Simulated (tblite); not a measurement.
## B$_{6}$H$_{10}$: saddle-point search

The run: saddle-point search of B$_{6}$H$_{10}$ (nido-B6H10). Method and program: GFN2-xTB saddle search (eigenvector following) and harmonic vibrations, gas phase (tblite 0.8.0).

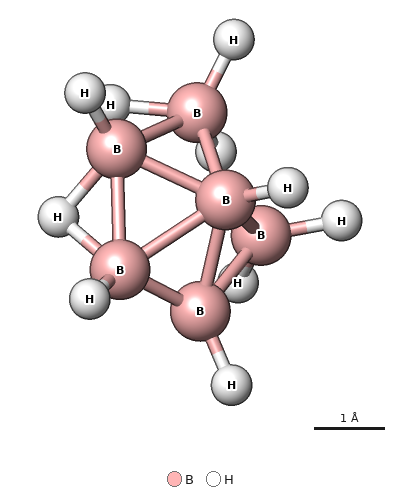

The input geometry (ball-and-stick view, seen at a tilt).

Input file
```
{"job": {"xc": "GFN2-xTB", "basis": "xTB", "kind": "saddle"}, "charge": 0, "multiplicity": 1}
B     -1.024635    -1.087118     0.445565
B     -1.014493     0.244276     1.334578
B      0.884804     0.676979    -0.906995
B      0.163740     1.337674     0.620634
B      0.541725    -0.350702     0.513082
B     -0.020732    -1.167933    -1.081706
H     -1.523986    -2.091807     0.719030
H     -1.304911     0.382478     2.466126
H      2.000650     0.913010    -1.200959
H      0.692654     2.232160     1.165769
H      1.427169    -0.901136     1.057321
H      0.812403    -1.948980    -1.380283
H     -0.993794    -1.381314    -1.763425
H     -1.161121     1.371257     0.673535
H      0.193710     1.717755    -0.842084
H      0.326818     0.053399    -1.820187
```

The first line tells a small driver script what to run in tblite; the rest is the geometry in Å.

Launch command:
```bash
OMP_NUM_THREADS=1 python <driver script> task.json out
```

Output
```
step      E/eV     max force
  0    -337.44761   0.5556
  1    -337.51507   0.4519
  2    -337.56669   0.4057
  3    -337.60888   0.3693
  4    -337.64561   0.3429
  5    -337.68600   0.3329
  6    -337.73644   0.3309
  7    -337.78501   0.2968
  8    -337.82058   0.1423
  9    -337.82623   0.2136
 10    -337.81646   0.2586
 11    -337.82954   0.1280
 12    -337.82626   0.1288
 13    -337.83094   0.0393
 14    -337.83113   0.0051
 15    -337.83113   0.0010
lowest wavenumbers (cm-1): -277.2 296.5 322.7 415.4 431.2 444.5
```

Trajectory as extended XYZ (Å, eV, eV/Å), 12 frames, from step=0 to step=15
```
16
Properties=species:S:1:pos:R:3:forces:R:3 step=0 energy=-337.44761
B    -1.0246   -1.0871    0.4456    0.0050   0.0240   0.0070
B    -1.0145    0.2443    1.3346    0.1080   0.2390  -0.3610
B     0.8848    0.6770   -0.9070   -0.0010   0.0020   0.0030
B     0.1637    1.3377    0.6206   -0.0050  -0.0140   0.0230
B     0.5417   -0.3507    0.5131    0.0180   0.0190   0.0090
B    -0.0207   -1.1679   -1.0817   -0.0010   0.0050  -0.0040
H    -1.5240   -2.0918    0.7190   -0.1270  -0.5250  -0.1300
H    -1.3049    0.3825    2.4661   -0.0020  -0.0040   0.0010
H     2.0007    0.9130   -1.2010    0.0010  -0.0040  -0.0050
H     0.6927    2.2322    1.1658    0.0130   0.0120  -0.0050
H     1.4272   -0.9011    1.0573   -0.0040   0.0070   0.0030
H     0.8124   -1.9490   -1.3803    0.0090  -0.0080  -0.0130
H    -0.9938   -1.3813   -1.7634   -0.0130   0.2560   0.4820
H    -1.1611    1.3713    0.6735   -0.0050   0.0020   0.0050
H     0.1937    1.7178   -0.8421   -0.0040  -0.0050  -0.0130
H     0.3268    0.0534   -1.8202    0.0080  -0.0060  -0.0020
16
Properties=species:S:1:pos:R:3:forces:R:3 step=1 energy=-337.51507
B    -1.0249   -1.0990    0.4494   -0.0050  -0.0070  -0.0140
B    -1.0195    0.2437    1.3202    0.0670   0.1610  -0.2550
B     0.8904    0.6766   -0.9061    0.0040  -0.0050   0.0030
B     0.1632    1.3307    0.6202   -0.0030  -0.0100   0.0170
B     0.5468   -0.3559    0.5124    0.0260   0.0160   0.0200
B    -0.0024   -1.1480   -1.0684   -0.0030  -0.0090  -0.0370
H    -1.5123   -2.1234    0.6907   -0.0580  -0.3600  -0.0850
H    -1.3037    0.3854    2.4541   -0.0200  -0.0040  -0.0110
H     2.0072    0.9144   -1.1955    0.0030  -0.0120  -0.0060
H     0.6821    2.2333    1.1616    0.0060   0.0060  -0.0060
H     1.4332   -0.8939    1.0680   -0.0040   0.0120   0.0180
H     0.7924   -1.9581   -1.3963   -0.0240   0.0190  -0.0250
H    -1.0245   -1.3275   -1.6850    0.0100   0.2100   0.4000
H    -1.1670    1.3638    0.6585   -0.0040   0.0050  -0.0040
H     0.1962    1.7127   -0.8597    0.0020  -0.0110  -0.0090
H     0.3428    0.0451   -1.8242    0.0030  -0.0090  -0.0050
16
Properties=species:S:1:pos:R:3:forces:R:3 step=2 energy=-337.56669
B    -1.0240   -1.1091    0.4479   -0.0190  -0.0370  -0.0510
B    -1.0249    0.2413    1.3056    0.0440   0.1020  -0.1750
B     0.8971    0.6719   -0.9045    0.0090  -0.0050   0.0020
B     0.1618    1.3258    0.6173   -0.0030  -0.0070   0.0140
B     0.5534   -0.3595    0.5138    0.0400   0.0190   0.0340
B     0.0157   -1.1280   -1.0579   -0.0220  -0.0550  -0.0870
H    -1.4965   -2.1497    0.6682   -0.0110  -0.2370  -0.0450
H    -1.3072    0.3828    2.4408   -0.0290  -0.0010  -0.0190
H     2.0132    0.9172   -1.1910    0.0050  -0.0200  -0.0070
H     0.6739    2.2354    1.1538   -0.0030   0.0020  -0.0030
H     1.4381   -0.8856    1.0845   -0.0070   0.0170   0.0220
H     0.7693   -1.9670   -1.4168   -0.0720   0.0610  -0.0180
H    -1.0542   -1.2719   -1.6073    0.0690   0.1760   0.3590
H    -1.1713    1.3595    0.6472   -0.0040   0.0030  -0.0160
H     0.1951    1.7020   -0.8719    0.0140  -0.0100  -0.0040
H     0.3603    0.0348   -1.8300   -0.0090  -0.0090  -0.0070
16
Properties=species:S:1:pos:R:3:forces:R:3 step=4 energy=-337.64561
B    -1.0237   -1.1246    0.4170   -0.0450  -0.0260  -0.1120
B    -1.0262    0.2265    1.2769    0.0020   0.0350  -0.0720
B     0.9102    0.6609   -0.9018    0.0150   0.0050   0.0070
B     0.1592    1.3196    0.6142   -0.0060  -0.0010   0.0140
B     0.5739   -0.3580    0.5252    0.0470   0.0140   0.0210
B     0.0508   -1.0951   -1.0359    0.0100  -0.0980  -0.1230
H    -1.4785   -2.1815    0.6196    0.0440  -0.1270   0.0260
H    -1.3157    0.3563    2.4129   -0.0420   0.0080  -0.0310
H     2.0223    0.9204   -1.1915    0.0080  -0.0330  -0.0100
H     0.6565    2.2473    1.1338   -0.0160  -0.0120   0.0090
H     1.4510   -0.8624    1.1271   -0.0120   0.0190   0.0180
H     0.7167   -1.9823   -1.4529   -0.1170   0.1010  -0.0120
H    -1.0996   -1.1672   -1.4431    0.1070   0.1170   0.3040
H    -1.1744    1.3520    0.6325    0.0010   0.0020  -0.0330
H     0.1913    1.6770   -0.8958    0.0380   0.0010   0.0010
H     0.3863    0.0112   -1.8385   -0.0340  -0.0040  -0.0090
16
Properties=species:S:1:pos:R:3:forces:R:3 step=5 energy=-337.68600
B    -1.0298   -1.1310    0.3932   -0.0480  -0.0270  -0.1460
B    -1.0312    0.2181    1.2591   -0.0040   0.0050  -0.0390
B     0.9155    0.6571   -0.9020    0.0220   0.0010   0.0060
B     0.1579    1.3159    0.6134   -0.0130  -0.0110   0.0140
B     0.5824   -0.3579    0.5274    0.0500   0.0230   0.0300
B     0.0705   -1.0809   -1.0263    0.0290  -0.0750  -0.1080
H    -1.4619   -2.1979    0.6090    0.0540  -0.0740   0.0300
H    -1.3234    0.3460    2.3951   -0.0510   0.0010  -0.0420
H     2.0267    0.9164   -1.1947    0.0130  -0.0370  -0.0170
H     0.6488    2.2472    1.1317   -0.0150  -0.0080   0.0160
H     1.4539   -0.8535    1.1443   -0.0100   0.0220   0.0250
H     0.6934   -1.9835   -1.4707   -0.1090   0.0810  -0.0270
H    -1.1152   -1.1246   -1.3540    0.0860   0.0890   0.3090
H    -1.1735    1.3510    0.6221    0.0040   0.0040  -0.0390
H     0.1977    1.6718   -0.9044    0.0390   0.0080   0.0010
H     0.3884    0.0055   -1.8433   -0.0480  -0.0030  -0.0130
16
Properties=species:S:1:pos:R:3:forces:R:3 step=6 energy=-337.73644
B    -1.0319   -1.1400    0.3677   -0.0550  -0.0340  -0.1330
B    -1.0391    0.2095    1.2381   -0.0080  -0.0190  -0.0410
B     0.9256    0.6489   -0.8998    0.0180  -0.0010  -0.0050
B     0.1533    1.3147    0.6102   -0.0050  -0.0060   0.0080
B     0.5918   -0.3570    0.5274    0.0400   0.0180   0.0210
B     0.0871   -1.0662   -1.0245    0.0620  -0.0310  -0.0420
H    -1.4242   -2.2179    0.6214    0.0440  -0.0130  -0.0150
H    -1.3422    0.3520    2.3705   -0.0460  -0.0320  -0.0610
H     2.0378    0.8925   -1.2010    0.0040  -0.0300  -0.0330
H     0.6315    2.2450    1.1430   -0.0130  -0.0100   0.0100
H     1.4550   -0.8488    1.1574   -0.0020   0.0300   0.0460
H     0.6679   -1.9753   -1.5041   -0.0790   0.0520  -0.0340
H    -1.1319   -1.0966   -1.2595    0.0390   0.0700   0.3210
H    -1.1746    1.3445    0.5926    0.0150   0.0130  -0.0290
H     0.2269    1.6792   -0.8922    0.0340  -0.0040  -0.0020
H     0.3670    0.0153   -1.8471   -0.0460  -0.0030  -0.0110
16
Properties=species:S:1:pos:R:3:forces:R:3 step=8 energy=-337.82058
B    -1.0513   -1.1468    0.3003   -0.0260  -0.0210   0.0630
B    -1.0459    0.1878    1.1993   -0.0060  -0.0420  -0.0140
B     0.9410    0.6289   -0.9030    0.0190   0.0040  -0.0220
B     0.1466    1.3182    0.5949    0.0010   0.0070  -0.0070
B     0.6114   -0.3524    0.5315    0.0320   0.0110   0.0250
B     0.1376   -1.0470   -1.0064    0.1200  -0.0740  -0.0190
H    -1.3964   -2.2320    0.6079    0.0200   0.0030  -0.0310
H    -1.3644    0.3308    2.3274   -0.0410  -0.0360  -0.0580
H     2.0459    0.8713   -1.2278    0.0000  -0.0200  -0.0480
H     0.6147    2.2425    1.1479   -0.0080  -0.0100   0.0120
H     1.4564   -0.8284    1.1972   -0.0070   0.0320   0.0410
H     0.6338   -1.9702   -1.5482   -0.0680   0.0680  -0.0090
H    -1.1497   -1.0505   -1.0657   -0.0330   0.0580   0.0750
H    -1.1668    1.3483    0.5658    0.0170   0.0170  -0.0270
H     0.2519    1.6740   -0.8618    0.0270  -0.0010   0.0090
H     0.3352    0.0254   -1.8595   -0.0470   0.0020   0.0110
16
Properties=species:S:1:pos:R:3:forces:R:3 step=9 energy=-337.82623
B    -1.0411   -1.1648    0.2957    0.0360  -0.0030   0.1730
B    -1.0545    0.1742    1.1837    0.0070   0.0190   0.0740
B     0.9529    0.6295   -0.9043    0.0230   0.0090  -0.0350
B     0.1480    1.3124    0.6053   -0.0030   0.0040   0.0020
B     0.6289   -0.3461    0.5416   -0.0130  -0.0020  -0.0130
B     0.1528   -1.0357   -0.9993    0.0420  -0.0610  -0.0110
H    -1.3604   -2.2564    0.6086   -0.0070   0.0070  -0.0130
H    -1.4155    0.3294    2.2967    0.0140   0.0020  -0.0320
H     2.0558    0.8304   -1.2723   -0.0640  -0.0030   0.0190
H     0.5962    2.2376    1.1739   -0.0110  -0.0130  -0.0130
H     1.4671   -0.8069    1.2271   -0.0130   0.0010  -0.0160
H     0.6042   -1.9540   -1.5857   -0.0290   0.0590   0.0400
H    -1.1668   -1.0157   -0.9882   -0.0230  -0.0120  -0.2120
H    -1.1570    1.3376    0.5262    0.0020   0.0050   0.0070
H     0.3034    1.6945   -0.8680    0.0180  -0.0260   0.0110
H     0.2858    0.0340   -1.8408    0.0210   0.0160   0.0200
16
Properties=species:S:1:pos:R:3:forces:R:3 step=10 energy=-337.81646
B    -1.0146   -1.1776    0.3390   -0.0340   0.0420  -0.2520
B    -1.0582    0.1809    1.1948   -0.0020   0.0270   0.0180
B     0.9556    0.6326   -0.9011    0.0060   0.0260  -0.0350
B     0.1476    1.3077    0.6174   -0.0090   0.0020   0.0220
B     0.6278   -0.3462    0.5417   -0.0250  -0.0050  -0.0150
B     0.1242   -1.0322   -1.0097   -0.0750   0.0480   0.0160
H    -1.3268   -2.2749    0.6324   -0.0190   0.0330  -0.0040
H    -1.4390    0.3623    2.2969    0.0470  -0.0100  -0.0230
H     2.0632    0.7900   -1.2796   -0.0840   0.0180   0.0480
H     0.5765    2.2360    1.1962   -0.0060  -0.0160  -0.0400
H     1.4730   -0.8096    1.2157    0.0000  -0.0170  -0.0130
H     0.5989   -1.9324   -1.5975    0.0140  -0.0290   0.0050
H    -1.1732   -1.0276   -1.0459    0.1060  -0.0770   0.2230
H    -1.1614    1.3182    0.4945    0.0130   0.0030   0.0440
H     0.3500    1.7196   -0.8700   -0.0010  -0.0610  -0.0100
H     0.2566    0.0532   -1.8248    0.0680   0.0170   0.0160
16
Properties=species:S:1:pos:R:3:forces:R:3 step=12 energy=-337.82626
B    -1.0452   -1.1534    0.3072   -0.0060   0.0020  -0.1180
B    -1.0487    0.1807    1.2022   -0.0040   0.0070   0.0150
B     0.9416    0.6411   -0.9057    0.0080   0.0150  -0.0140
B     0.1504    1.3088    0.6143   -0.0010   0.0060   0.0110
B     0.6207   -0.3472    0.5393   -0.0010   0.0000  -0.0010
B     0.1445   -1.0450   -1.0010   -0.0180   0.0040  -0.0090
H    -1.3931   -2.2420    0.5948    0.0230   0.0000   0.0070
H    -1.3938    0.3165    2.3218   -0.0070   0.0120  -0.0200
H     2.0478    0.8647   -1.2462   -0.0300  -0.0230   0.0000
H     0.6172    2.2404    1.1557   -0.0210  -0.0130   0.0000
H     1.4658   -0.8125    1.2124    0.0030   0.0010  -0.0010
H     0.6164   -1.9715   -1.5530   -0.0140   0.0200  -0.0070
H    -1.1534   -1.0201   -1.0543    0.0240  -0.0200   0.1250
H    -1.1592    1.3478    0.5641    0.0070  -0.0110  -0.0150
H     0.2610    1.6806   -0.9022    0.0420  -0.0150   0.0050
H     0.3281    0.0112   -1.8494   -0.0050   0.0140   0.0230
16
Properties=species:S:1:pos:R:3:forces:R:3 step=13 energy=-337.83094
B    -1.0367   -1.1625    0.3093   -0.0040   0.0030  -0.0390
B    -1.0539    0.1797    1.1928    0.0010   0.0030   0.0020
B     0.9472    0.6360   -0.9049    0.0010  -0.0020   0.0020
B     0.1491    1.3085    0.6144    0.0000  -0.0020   0.0000
B     0.6240   -0.3473    0.5398    0.0000   0.0000   0.0000
B     0.1427   -1.0377   -1.0024   -0.0050   0.0020   0.0010
H    -1.3635   -2.2536    0.6124   -0.0020   0.0000   0.0000
H    -1.4138    0.3354    2.3041    0.0010   0.0000   0.0040
H     2.0517    0.8295   -1.2636    0.0030   0.0030   0.0020
H     0.5981    2.2373    1.1741    0.0020   0.0010  -0.0010
H     1.4674   -0.8124    1.2152    0.0000   0.0000  -0.0010
H     0.6106   -1.9509   -1.5773    0.0000  -0.0030   0.0010
H    -1.1612   -1.0317   -1.0260    0.0080  -0.0050   0.0330
H    -1.1576    1.3378    0.5320   -0.0020   0.0010   0.0020
H     0.3045    1.6972   -0.8820   -0.0050   0.0020  -0.0020
H     0.2914    0.0347   -1.8378    0.0020  -0.0020  -0.0040
16
Properties=species:S:1:pos:R:3:forces:R:3 step=15 energy=-337.83113
B    -1.0391   -1.1610    0.3054    0.0000   0.0000  -0.0010
B    -1.0530    0.1789    1.1930    0.0000   0.0000   0.0000
B     0.9471    0.6359   -0.9051    0.0000   0.0000   0.0000
B     0.1490    1.3089    0.6134    0.0000   0.0000   0.0000
B     0.6241   -0.3471    0.5398    0.0000   0.0000   0.0000
B     0.1452   -1.0384   -1.0013    0.0000   0.0000   0.0000
H    -1.3672   -2.2519    0.6086    0.0000   0.0000   0.0000
H    -1.4111    0.3319    2.3054    0.0000   0.0000   0.0000
H     2.0514    0.8345   -1.2620    0.0000   0.0000   0.0000
H     0.6002    2.2378    1.1713    0.0000   0.0000   0.0000
H     1.4671   -0.8118    1.2160    0.0000   0.0000   0.0000
H     0.6102   -1.9540   -1.5750    0.0000   0.0000   0.0000
H    -1.1607   -1.0291   -1.0223    0.0000   0.0000   0.0010
H    -1.1576    1.3395    0.5359    0.0000   0.0000   0.0000
H     0.2986    1.6943   -0.8832    0.0000   0.0000   0.0000
H     0.2959    0.0315   -1.8399    0.0000   0.0000   0.0000
```

Summary

| quantity | value |
| --- | --- |
| outcome | converged |
| total energy | −337.8311 eV |
| point group | C1 |
| hardware | 1 CPU thread, shared host |
| wall time | 3.3 s |
| peak memory | 0.18 GiB |

Hardware: one thread of Arm Neoverse N1. The machine was shared with other jobs.
